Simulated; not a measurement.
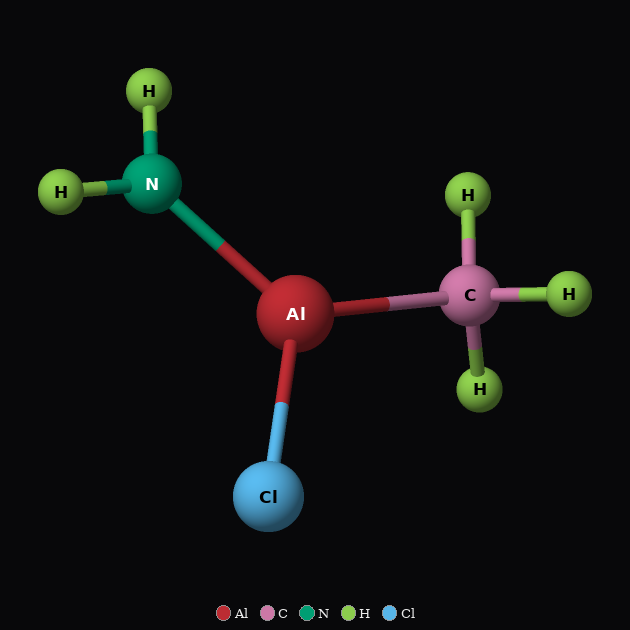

Harmonic vibrations computed with RKS PBE0-D4/def2-TZVP at a stationary point of the same level.

How many imaginary frequencies does it have?

A minimum: no imaginary frequency, and the lowest mode lies at 62 cm⁻¹.

How many vibrational modes are there, and where do they lie?

21 modes: 62, 155, 178, 206, 378, 415, 464, 617, 654, 668, 746, 858, 1225, 1441, 1444, 1564, 3045, 3124, 3135, 3611, 3704 cm⁻¹.

Cost: the PBE0-D4/def2-TZVP vibrational analysis behind this (9 atoms in its input) took 67 s (wall time) on 4 threads of Arm Neoverse V2. The host was shared, so the time is rough. The program was a development build.
